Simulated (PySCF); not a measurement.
Core-level calculation, with input and output: C4H3F3Si

System: C4H3F3Si.
Method: delta-SCF UKS B3LYP, pcX-2 on the ionised atom, pcseg-1 elsewhere, spin-free X2C (PySCF 2.14.0).

Figures and captions count atoms from 1; the log counts them from 0 in places.

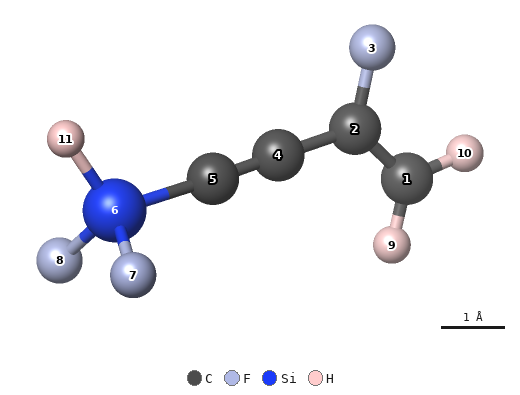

*The structure as given in the input (ball-and-stick view, seen at a tilt; atoms are numbered from 1 in the order of the input).*

Bond lengths as drawn: C–C 1.22 to 1.43 Å, C–F 1.33 Å, C–H 1.09 Å, C–Si 1.81 Å, F–Si 1.61 Å and H–Si 1.47 Å.

### Input file
```
{"job": {"kind": "xps", "xc": "B3LYP"}, "charge": 0, "multiplicity": 1}
C     -1.782343     0.890939     1.957143
C     -1.374574    -0.217483     1.334334
F     -1.941050    -1.397791     1.587968
C     -0.328612    -0.267522     0.366023
C      0.571583    -0.298418    -0.457126
Si     1.889234    -0.392912    -1.700801
F      3.300093    -0.036624    -1.013205
F      1.626374     0.728434    -2.824730
H     -1.307668     1.846557     1.737170
H     -2.591555     0.843331     2.687888
H      1.978474    -1.717334    -2.339995
```

The first line tells a small driver script what to run in PySCF; the rest is the geometry in Å.

Machine: 1 CPU thread, shared host.

Command:
```bash
OMP_NUM_THREADS=1 python <driver script> task.json out
```

### The program's output
```
ground state, core basis on atom 0 (C), 162 functions
  cycle   1  E = -743.96907273  |g| = 8.37e-01
  cycle   2  E = -743.78747571  |g| = 1.33e+00
  cycle   3  E = -744.09340078  |g| = 1.43e-01
  cycle   4  E = -744.09695878  |g| = 9.18e-02
  cycle   5  E = -744.09892383  |g| = 2.76e-02
  cycle   6  E = -744.09910115  |g| = 7.22e-03
  cycle   7  E = -744.09911181  |g| = 2.80e-03
  cycle   8  E = -744.09911227  |g| = 5.14e-04
  cycle   9  E = -744.09911216  |g| = 1.19e-04
  E(ground) = -744.09803347 Eh
hole in C 1s of atom 0
  cycle   1  E = -732.82187211  |g| = 1.51e+00
[... 115 cycles left out ...]
  cycle   1  E = -717.79744154  |g| = 2.60e+00
  cycle   2  E = -717.59539347  |g| = 2.18e+00
  cycle   3  E = -718.52421664  |g| = 5.60e-01
  cycle   4  E = -718.47771567  |g| = 6.24e-01
  cycle   5  E = -718.69570242  |g| = 7.56e-02
  cycle   6  E = -718.69785299  |g| = 3.93e-02
  cycle   7  E = -718.69845296  |g| = 1.63e-02
  cycle   8  E = -718.69859100  |g| = 2.59e-03
  cycle   9  E = -718.69859552  |g| = 1.21e-03
  cycle  10  E = -718.69859561  |g| = 2.94e-04
  E(ion) = -718.69747960 Eh   <S^2> = 0.7545   hole on atom = 1.000   binding energy = 692.586 eV
```

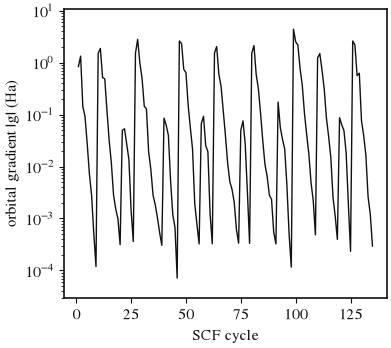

*Convergence of the self-consistent field: orbital gradient |g| against the SCF cycle.*

All cycles printed in the log are drawn one after another.

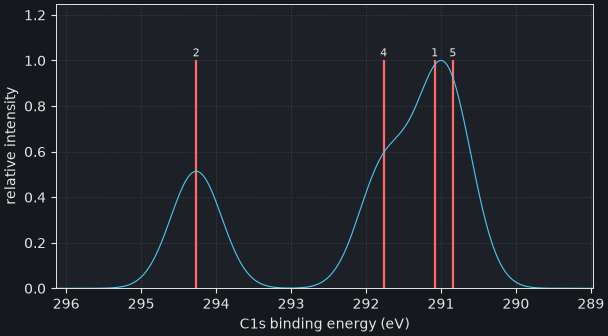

*C1s binding energies by ΔSCF of the atoms computed, labelled by atom number, with a Gaussian envelope of 0.8 eV full width.*

They run from 290.84 eV (atom 5) to 294.26 eV (atom 2).

### Key numbers

| quantity | value |
| --- | --- |
| outcome | converged |
| wall time | 72 s |
| peak memory | 0.73 GiB |

Hardware: one thread of Arm Neoverse V2. The machine was shared with other jobs.
